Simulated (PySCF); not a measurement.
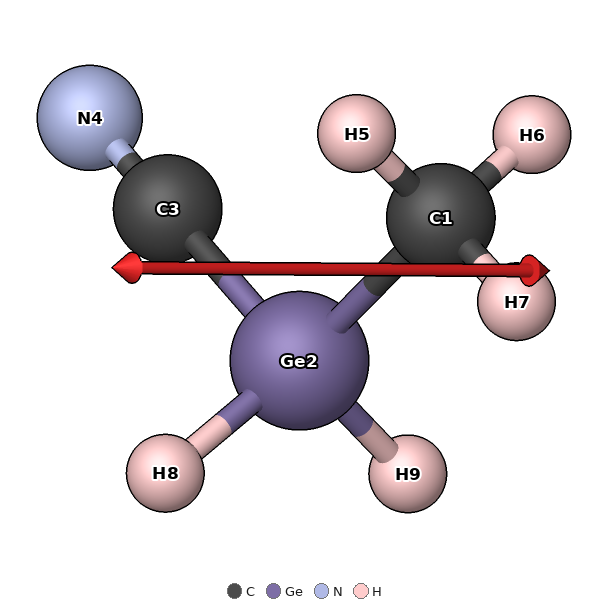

The double arrow shows the direction of the transition dipole to excited singlet state 7 (its length means nothing). Computed geometry: GFN2-xTB optimisation. No frequency run is at hand to confirm it as a minimum. Level of theory: TDDFT CAM-B3LYP/def2-SVPD, vertical, gas phase, core orbitals frozen in the response (PySCF 2.14.0).

> Give its energy, strength and character.

8.78 eV (141 nm), oscillator strength 0.029, of mixed character, with the largest part HOMO−1 → LUMO (weight 0.40); transition dipole 0.93 D.

The geometry is semi-empirical. Around Ge such bond lengths and angles can be off by a tenth of an ångström or more and by several degrees, and values that hang on the shape move with them.

Time and hardware: the TDDFT CAM-B3LYP/def2-SVPD run behind this (9 atoms in its input) took 36 s (wall time) on one thread of Intel Xeon at 2.5 GHz, with a peak memory of 0.57 GiB. The host was shared with other jobs, which can slow a run.
